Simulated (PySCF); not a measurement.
Run report: N²⁺, atomic calculation

- system: N²⁺, configuration 1s2 2s2 2p1, multiplicity 2.
- method: unrestricted TPSS, aug-cc-pwCVTZ, non-relativistic, point nucleus (PySCF)

### Input
```python
from pyscf import gto, scf, dft, mp, cc
import basis_set_exchange as bse
mol = gto.M(atom="N 0 0 0", charge=2, spin=1, symmetry="D2h",
            basis=gto.basis.parse(bse.get_basis("aug-cc-pwCVTZ", elements=["N"], fmt="nwchem")))
mf = dft.UKS(mol, xc="TPSS")
mf.irrep_nelec = {'Ag': (2, 2), 'B2u': (1, 0)}
mf.kernel()
```

The script is an equivalent of what the driver set up; the driver started from orbitals of its own, so the log can be shorter than this script's would be, and it computed the properties (radii, ⟨L²⟩, response) afterwards. It held the occupations shell by shell, which the script's counts by irreducible representation don't always enforce.

Hardware: 1 CPU thread, shared host.

### Log (extracts)
```
damping factor = 0
level_shift factor = 0
DIIS = <class 'pyscf.scf.diis.CDIIS'>
diis_start_cycle = 1
diis_space = 10
diis_damp = 0
SCF conv_tol = 1e-09
SCF conv_tol_grad = None
number electrons alpha = 3  beta = 2
XC functionals = TPSS
    J. Tao, J. P. Perdew, V. N. Staroverov, and G. E. Scuseria.,  Phys. Rev. Lett. 91, 146401 (2003)
    J. P. Perdew, J. Tao, V. N. Staroverov, and G. E. Scuseria.,  J. Chem. Phys. 120, 6898 (2004)
    J. Tao, J. P. Perdew, V. N. Staroverov, and G. E. Scuseria.,  Phys. Rev. Lett. 91, 146401 (2003)
    J. P. Perdew, J. Tao, V. N. Staroverov, and G. E. Scuseria.,  J. Chem. Phys. 120, 6898 (2004)
cycle= 1 E= -52.9769236245777  delta_E= -0.00331  |g|= 0.0107  |ddm|= 0.13
cycle= 2 E= -52.9769578875631  delta_E= -3.43e-05  |g|= 0.00136  |ddm|= 0.0097
cycle= 3 E= -52.9769584592565  delta_E= -5.72e-07  |g|= 0.000186  |ddm|= 0.00146
cycle= 4 E= -52.97695846684  delta_E= -7.58e-09  |g|= 6.31e-06  |ddm|= 0.000326
cycle= 5 E= -52.9769584668454  delta_E= -5.43e-12  |g|= 3.47e-07  |ddm|= 4.42e-06
converged SCF energy = -52.9769584668454  <S^2> = 0.7520096  2S+1 = 2.0020086
```

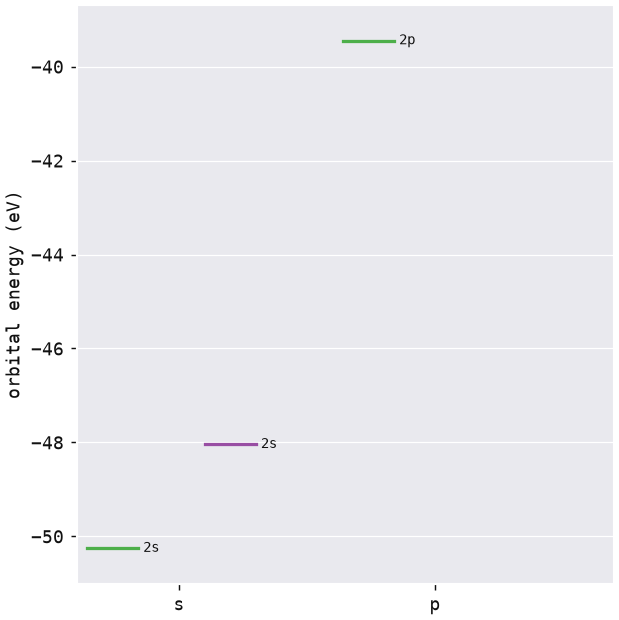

*Orbital energies of the mean field, from the top down to −50.3 eV, by angular momentum, α spin at the left of each column and β at the right; ×n counts the orbitals under one label.*

The highest filled orbital is 2p α at −39.4 eV, the lowest empty one p α at −37.2 eV.

### Results in brief

```tsv
quantity	value
outcome	converged
total energy	−52.976958 hartree
kinetic energy	52.857779 hartree
⟨S²⟩	0.752
⟨L²⟩	2.01
SCF iterations	5
CPU time	0.53 s (integrals apart)
```
